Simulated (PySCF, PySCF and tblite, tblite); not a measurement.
**C₃H₈O: conformers and averaged spectra**

Aim: find the conformers of C₃H₈O (`CCOC`), weigh them, and average their properties.

Programs: PySCF 2.14.0 with density-fitted response routines of our own, and tblite 0.8.0. All values are computed, except where a source is named. Atoms count from 0 throughout.

## (1) The molecule as given

12 atoms, charge 0, multiplicity 1; geometry from: MMFF94s geometry.

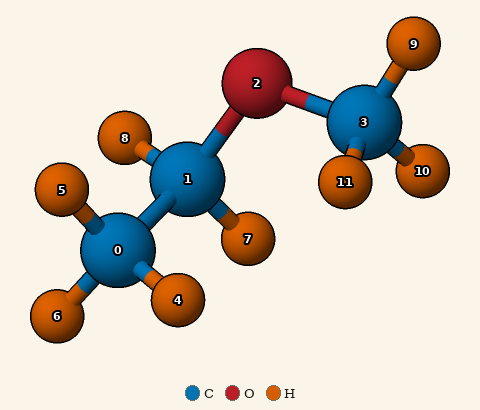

The starting geometry (carbon blue, oxygen red, hydrogen orange), atoms numbered.

## (2) GFN2-xTB relaxation, conformer 1

The job: settings as JSON, then the geometry in Å.

```
{"job": {"xc": "GFN2-xTB", "basis": "xTB", "kind": "relax"}, "charge": 0, "multiplicity": 1}
C     -1.451000     0.163900     0.176100
C     -0.335600    -0.057800    -0.822000
O      0.865800     0.621800    -0.421200
C      1.577600    -0.028700     0.596800
H     -1.238900    -0.290500     1.154000
H     -1.614400     1.236600     0.348000
H     -2.391800    -0.262100    -0.200500
H     -0.124900    -1.126400    -0.944900
H     -0.622400     0.338100    -1.784900
H      2.496700     0.520700     0.792100
H      1.840600    -1.054500     0.297600
H      0.999500    -0.061800     1.536400
```

Started as:

```sh
$ OMP_NUM_THREADS=1 python ens_run.py task.json out
```

The driver reads the study from task.json and runs its stages one after another.

Output:

```text
step      E/eV     max force
  0    -396.00441    0.969
  1    -396.02960    0.244
  2    -396.03369    0.241
  3    -396.03801    0.200
  4    -396.04190    0.171
  5    -396.04373    0.092
  6    -396.04445    0.057
  7    -396.04485    0.053
  8    -396.04516    0.042
  9    -396.04539    0.037
 10    -396.04539    0.037
 11    -396.04549    0.035
 12    -396.04579    0.029
 13    -396.04589    0.031
 14    -396.04616    0.041
 15    -396.04636    0.043
 16    -396.04657    0.033
 17    -396.04670    0.027
 18    -396.04678    0.027
 19    -396.04685    0.027
 20    -396.04692    0.022
 21    -396.04698    0.021
 22    -396.04703    0.013
 23    -396.04706    0.014
 24    -396.04708    0.014
 25    -396.04712    0.020
 26    -396.04720    0.029
 27    -396.04732    0.033
 28    -396.04749    0.038
 29    -396.04767    0.032
 30    -396.04780    0.032
 31    -396.04791    0.035
 32    -396.04804    0.033
 33    -396.04817    0.030
 34    -396.04828    0.029
 35    -396.04837    0.030
 36    -396.04846    0.027
 37    -396.04855    0.023
 38    -396.04863    0.020
 39    -396.04870    0.023
 40    -396.04877    0.023
 41    -396.04882    0.020
 42    -396.04885    0.015
 43    -396.04888    0.018
 44    -396.04891    0.026
 45    -396.04897    0.029
 46    -396.04905    0.023
 47    -396.04912    0.026
 48    -396.04920    0.026
 49    -396.04928    0.027
 50    -396.04940    0.033
 51    -396.04953    0.030
 52    -396.04961    0.022
 53    -396.04966    0.019
 54    -396.04969    0.019
 55    -396.04972    0.016
 56    -396.04974    0.009
 57    -396.04975    0.008
 58    -396.04976    0.010
 59    -396.04978    0.009
 60    -396.04978    0.006
 61    -396.04979    0.004
 62    -396.04979    0.003
```

Relaxing gained 0.045 eV and moved the atoms by 0.10 Å on average (rms).

GFN2-xTB relaxation, conformer 2:

The job: settings as JSON, then the geometry in Å.

```
{"job": {"xc": "GFN2-xTB", "basis": "xTB", "kind": "relax"}, "charge": 0, "multiplicity": 1}
C      1.683800     0.244500     0.716200
C      0.479500    -0.161000    -0.134700
O     -0.693500     0.294100     0.517400
C     -1.866700    -0.047200    -0.231100
H      1.707600     1.334300     0.837500
H      1.595300    -0.176000     1.721800
H      2.611400    -0.086200     0.257800
H      0.569700     0.281600    -1.119800
H      0.458500    -1.260000    -0.215300
H     -1.845400     0.397900    -1.213600
H     -2.743600     0.322900     0.310900
H     -1.955400    -1.145600    -0.304100
```

Output:

```text
step      E/eV     max force
  0    -396.00113    1.100
  1    -396.03461    0.257
  2    -396.03817    0.238
  3    -396.04196    0.175
  4    -396.04453    0.150
  5    -396.04576    0.063
  6    -396.04613    0.041
  7    -396.04632    0.041
  8    -396.04650    0.039
  9    -396.04650    0.039
 10    -396.04656    0.022
 11    -396.04662    0.016
 12    -396.04665    0.018
 13    -396.04672    0.022
 14    -396.04678    0.019
 15    -396.04683    0.022
 16    -396.04689    0.023
 17    -396.04696    0.026
 18    -396.04704    0.028
 19    -396.04708    0.016
 20    -396.04710    0.010
 21    -396.04711    0.009
 22    -396.04712    0.009
 23    -396.04713    0.009
 24    -396.04713    0.005
 25    -396.04713    0.003
```

The energy fell by 0.046 eV, and the atoms moved 0.02 Å (root mean square).

## (3) DFT optimisation, start 1: PBE0-D3(BJ)/def2-SVP

The job: settings as JSON, then the geometry in Å.

```
{"job": {"kind": "geom", "xc": "PBE0", "basis": "def2-SVP", "d3": "d3bj", "grid": 1, "maxiter": 40}, "charge": 0, "multiplicity": 1}
C     -1.452388     0.132209     0.189217
C     -0.321512    -0.043974    -0.823084
O      0.884530     0.588902    -0.458841
C      1.562170    -0.015060     0.613333
H     -1.238510    -0.398138     1.114068
H     -1.587217     1.187582     0.412770
H     -2.375287    -0.261524    -0.227601
H     -0.143297    -1.117014    -0.997228
H     -0.600709     0.422219    -1.771674
H      2.529266     0.479867     0.681983
H      1.714891    -1.086770     0.432343
H      1.029262     0.111015     1.562284
```

Output:

```text
step      E/eV     max force
  0     -5278.22612   0.9114
  1     -5278.25328   0.2650
  2     -5278.25360   0.0685
  3     -5278.25537   0.0628
  4     -5278.25432   0.1745
  5     -5278.25579   0.0224
```

It took 15 s on 1 thread of Arm Neoverse V1, shared host; peak memory 0.38 GiB.

The energy fell by 0.030 eV, and the atoms moved 0.04 Å (root mean square).

## (4) DFT optimisation, start 2: PBE0-D3(BJ)/def2-SVP

The job: settings as JSON, then the geometry in Å.

```
{"job": {"kind": "geom", "xc": "PBE0", "basis": "def2-SVP", "d3": "d3bj", "grid": 1, "maxiter": 40}, "charge": 0, "multiplicity": 1}
C      1.672400     0.254343     0.729645
C      0.486526    -0.163379    -0.124011
O     -0.698201     0.286135     0.495541
C     -1.810797    -0.512575     0.200462
H      1.691307     1.335910     0.829143
H      1.584479    -0.181379     1.720829
H      2.598433    -0.080678     0.270800
H      0.568597     0.271840    -1.133553
H      0.458846    -1.260133    -0.232087
H     -2.016780    -0.528014    -0.878027
H     -2.658434    -0.076187     0.724903
H     -1.662658    -1.545829     0.541438
```

Output:

```text
step      E/eV     max force
  0     -5278.22978   0.8471
  1     -5278.27667   0.3794
  2     -5278.28042   0.6045
  3     -5278.25978   1.0450
  4     -5278.29579   0.3298
  5     -5278.30135   0.0761
  6     -5278.30349   0.2993
  7     -5278.30585   0.0562
  8     -5278.30647   0.0470
  9     -5278.30700   0.0485
 10     -5278.30711   0.0163
```

It took 27 s on 1 thread of Arm Neoverse V1, shared host; peak memory 0.38 GiB.

The energy fell by 0.077 eV, and the atoms moved 0.25 Å (root mean square).

## (5) Shieldings, conformer 1: PBE0/pcSseg-1

The job: settings as JSON, then the geometry in Å.

```
{"job": {"xc": "PBE0", "basis": "pcSseg-1", "kind": "nmr", "pop": true}, "charge": 0, "multiplicity": 1}
C     -1.449608     0.143652     0.182349
C     -0.317761    -0.034826    -0.814511
O      0.877931     0.595225    -0.445319
C      1.562436    -0.018291     0.600421
H     -1.240000    -0.349424     1.143933
H     -1.623897     1.212925     0.377196
H     -2.379855    -0.291299    -0.214559
H     -0.140027    -1.116215    -0.995821
H     -0.603453     0.408549    -1.781495
H      2.531628     0.488133     0.709406
H      1.752097    -1.091444     0.397015
H      1.031707     0.052329     1.568956
```

Output:

```text
coarse grid: 9304 points
cycle   1  E = -193.9949477038  dE =  2.496e-01  |g| = 5.337e-01  |ddm| = 2.728e+00
cycle   2  E = -193.9456498380  dE =  4.930e-02  |g| = 7.526e-01  |ddm| = 1.089e+00
cycle   3  E = -194.0506231441  dE = -1.050e-01  |g| = 6.996e-02  |ddm| = 6.997e-01
cycle   4  E = -194.0514117538  dE = -7.886e-04  |g| = 2.747e-02  |ddm| = 5.466e-02
cycle   5  E = -194.0515857384  dE = -1.740e-04  |g| = 4.219e-03  |ddm| = 2.111e-02
cycle   6  E = -194.0515893569  dE = -3.619e-06  |g| = 5.863e-04  |ddm| = 3.243e-03
final grid: 87808 points
cycle   7  E = -194.0863342838  dE = -2.257e-05  |g| = 1.104e-02  |ddm| = 1.978e-02
cycle   8  E = -194.0863140431  dE =  2.024e-05  |g| = 1.541e-02  |ddm| = 1.477e-02
cycle   9  E = -194.0863577079  dE = -4.366e-05  |g| = 1.191e-03  |ddm| = 9.053e-03
cycle  10  E = -194.0863580183  dE = -3.104e-07  |g| = 1.100e-04  |ddm| = 1.102e-03
cycle  11  E = -194.0863580209  dE = -2.564e-09  |g| = 2.978e-05  |ddm| = 1.144e-04
cycle  12  E = -194.0863580210  dE = -1.781e-10  |g| = 1.069e-05  |ddm| = 3.042e-05
converged SCF energy = -194.0863580210

GIAO shielding tensors (ppm)
atom      isotropic    diamagn.    paramagn.     s11        s22        s33       span
  0 C      170.760     249.120     -78.361    151.626    174.898    185.754     34.128
  1 C      116.262     244.084    -127.822     85.704     96.980    166.102     80.398
  2 O      312.296     394.798     -82.502    259.566    317.606    359.716    100.151
  3 C      128.446     245.189    -116.743     91.690    111.949    181.700     90.010
  4 H       29.697      30.643      -0.946     25.355     29.346     34.391      9.036
  5 H       30.319      29.615       0.704     26.794     27.894     36.270      9.476
  6 H       30.589      29.009       1.580     26.995     27.778     36.994      9.999
  7 H       28.238      30.468      -2.230     23.534     28.530     32.650      9.115
  8 H       27.473      29.379      -1.906     22.433     27.391     32.595     10.162
  9 H       27.697      28.371      -0.674     23.936     25.473     33.682      9.746
 10 H       28.651      29.480      -0.829     25.144     26.353     34.457      9.312
 11 H       27.858      30.200      -2.342     23.692     26.453     33.428      9.736
```

Wall time 6.3 s (1 thread of Arm Neoverse V1, shared host); peak memory 0.52 GiB.

This run: HOMO -7.30 eV, LUMO 1.53 eV; dipole 1.32 D.

## (6) Single-point energy, conformer 1: PBE0/def2-TZVP

Changed since step 5:

```diff
@@ -1,2 +1,2 @@
-{"job": {"xc": "PBE0", "basis": "pcSseg-1", "kind": "nmr", "pop": true}, "charge": 0, "multiplicity": 1}
+{"job": {"xc": "PBE0", "basis": "def2-TZVP", "kind": "sp"}, "charge": 0, "multiplicity": 1}
 C     -1.449608     0.143652     0.182349
```

Output:

```text
coarse grid: 9304 points
cycle   1  E = -194.1305591642  dE =  2.402e-01  |g| = 5.525e-01  |ddm| = 2.216e+00
cycle   2  E = -194.0657394245  dE =  6.482e-02  |g| = 8.173e-01  |ddm| = 1.248e+00
cycle   3  E = -194.1897761934  dE = -1.240e-01  |g| = 7.914e-02  |ddm| = 8.757e-01
cycle   4  E = -194.1907748327  dE = -9.986e-04  |g| = 3.206e-02  |ddm| = 5.566e-02
cycle   5  E = -194.1910047503  dE = -2.299e-04  |g| = 5.150e-03  |ddm| = 2.135e-02
cycle   6  E = -194.1910101231  dE = -5.373e-06  |g| = 7.799e-04  |ddm| = 4.446e-03
final grid: 87808 points
cycle   7  E = -194.1837310530  dE = -5.590e-05  |g| = 1.079e-02  |ddm| = 4.966e-02
cycle   8  E = -194.1837116404  dE =  1.941e-05  |g| = 1.506e-02  |ddm| = 1.292e-02
cycle   9  E = -194.1837528955  dE = -4.126e-05  |g| = 1.366e-03  |ddm| = 7.925e-03
cycle  10  E = -194.1837532757  dE = -3.802e-07  |g| = 2.184e-04  |ddm| = 1.316e-03
cycle  11  E = -194.1837532865  dE = -1.082e-08  |g| = 4.642e-05  |ddm| = 2.412e-04
cycle  12  E = -194.1837532870  dE = -4.584e-10  |g| = 1.302e-05  |ddm| = 4.362e-05
converged SCF energy = -194.1837532870
```

It took 4.5 s on 1 thread of Arm Neoverse V1, shared host; peak memory 0.75 GiB.

Key values: HOMO -7.35 eV, LUMO 1.32 eV; dipole 1.21 D.

## (7) Shieldings, conformer 2: PBE0/pcSseg-1

The job: settings as JSON, then the geometry in Å.

```
{"job": {"xc": "PBE0", "basis": "pcSseg-1", "kind": "nmr", "pop": false}, "charge": 0, "multiplicity": 1}
C      1.691116     0.311104     0.692637
C      0.493269    -0.310739     0.017507
O     -0.664905     0.059189     0.707752
C     -1.828231    -0.462811     0.154366
H      1.601158     1.407488     0.700507
H      1.767355    -0.031431     1.735043
H      2.618202     0.040106     0.166739
H      0.432528     0.018580    -1.042191
H      0.592817    -1.417344    -0.006180
H     -1.974640    -0.136339    -0.896080
H     -2.679973    -0.105491     0.751182
H     -1.834977    -1.572258     0.163802
```

Output:

```text
coarse grid: 9304 points
cycle   1  E = -193.9964299937  dE =  2.597e-01  |g| = 5.382e-01  |ddm| = 2.729e+00
cycle   2  E = -193.9402871385  dE =  5.614e-02  |g| = 7.767e-01  |ddm| = 1.108e+00
cycle   3  E = -194.0532463222  dE = -1.130e-01  |g| = 6.561e-02  |ddm| = 7.112e-01
cycle   4  E = -194.0539224680  dE = -6.761e-04  |g| = 2.693e-02  |ddm| = 5.064e-02
cycle   5  E = -194.0540904720  dE = -1.680e-04  |g| = 3.475e-03  |ddm| = 2.000e-02
cycle   6  E = -194.0540928682  dE = -2.396e-06  |g| = 8.647e-04  |ddm| = 2.576e-03
final grid: 87808 points
cycle   7  E = -194.0884072575  dE = -1.742e-05  |g| = 1.020e-02  |ddm| = 1.665e-02
cycle   8  E = -194.0883920087  dE =  1.525e-05  |g| = 1.387e-02  |ddm| = 1.339e-02
cycle   9  E = -194.0884273569  dE = -3.535e-05  |g| = 1.160e-03  |ddm| = 7.978e-03
cycle  10  E = -194.0884276530  dE = -2.960e-07  |g| = 6.399e-05  |ddm| = 1.020e-03
cycle  11  E = -194.0884276537  dE = -7.094e-10  |g| = 3.643e-05  |ddm| = 8.640e-05
cycle  12  E = -194.0884276540  dE = -2.880e-10  |g| = 1.067e-05  |ddm| = 3.118e-05
converged SCF energy = -194.0884276540

GIAO shielding tensors (ppm)
atom      isotropic    diamagn.    paramagn.     s11        s22        s33       span
  0 C      166.952     246.557     -79.605    152.163    165.141    183.554     31.391
  1 C      114.638     246.351    -131.712     83.494     95.423    164.997     81.504
  2 O      306.400     396.625     -90.225    284.445    306.975    327.780     43.334
  3 C      124.981     243.944    -118.963     94.693     97.844    182.406     87.713
  4 H       29.941      29.301       0.640     26.297     28.055     35.470      9.173
  5 H       29.944      28.784       1.160     26.296     28.044     35.491      9.195
  6 H       30.387      28.330       2.057     26.687     27.674     36.800     10.113
  7 H       28.190      31.499      -3.310     24.683     27.632     32.254      7.571
  8 H       28.172      30.932      -2.760     24.655     27.608     32.253      7.598
  9 H       28.201      29.387      -1.186     24.610     25.980     34.013      9.403
 10 H       27.574      28.217      -0.643     23.786     25.176     33.758      9.972
 11 H       28.173      28.915      -0.743     24.548     25.953     34.017      9.469
```

It took 5.1 s on 1 thread of Arm Neoverse V1, shared host; peak memory 0.53 GiB.

Key values: HOMO -7.30 eV, LUMO 1.60 eV; dipole 1.21 D.

## (8) Single-point energy, conformer 2: PBE0/def2-TZVP

Changed since step 7:

```diff
@@ -1,2 +1,2 @@
-{"job": {"xc": "PBE0", "basis": "pcSseg-1", "kind": "nmr", "pop": false}, "charge": 0, "multiplicity": 1}
+{"job": {"xc": "PBE0", "basis": "def2-TZVP", "kind": "sp"}, "charge": 0, "multiplicity": 1}
 C      1.691116     0.311104     0.692637
```

Output:

```text
coarse grid: 9304 points
cycle   1  E = -194.1322361916  dE =  2.501e-01  |g| = 5.565e-01  |ddm| = 2.212e+00
cycle   2  E = -194.0591617926  dE =  7.307e-02  |g| = 8.436e-01  |ddm| = 1.282e+00
cycle   3  E = -194.1925525546  dE = -1.334e-01  |g| = 7.527e-02  |ddm| = 8.939e-01
cycle   4  E = -194.1934365250  dE = -8.840e-04  |g| = 3.192e-02  |ddm| = 5.360e-02
cycle   5  E = -194.1936657986  dE = -2.293e-04  |g| = 4.002e-03  |ddm| = 2.004e-02
cycle   6  E = -194.1936689084  dE = -3.110e-06  |g| = 1.070e-03  |ddm| = 3.110e-03
final grid: 87808 points
cycle   7  E = -194.1861058357  dE = -4.595e-05  |g| = 9.807e-03  |ddm| = 3.579e-02
cycle   8  E = -194.1860918169  dE =  1.402e-05  |g| = 1.328e-02  |ddm| = 1.163e-02
cycle   9  E = -194.1861240785  dE = -3.226e-05  |g| = 1.312e-03  |ddm| = 7.235e-03
cycle  10  E = -194.1861244335  dE = -3.550e-07  |g| = 1.516e-04  |ddm| = 1.222e-03
cycle  11  E = -194.1861244385  dE = -5.006e-09  |g| = 4.940e-05  |ddm| = 1.563e-04
cycle  12  E = -194.1861244390  dE = -5.203e-10  |g| = 1.477e-05  |ddm| = 3.710e-05
converged SCF energy = -194.1861244390
```

It took 4.4 s on 1 thread of Arm Neoverse V1, shared host; peak memory 0.74 GiB.

In short: HOMO -7.36 eV, LUMO 1.33 eV; dipole 1.07 D.

(Part 1 of 4 ends here.)
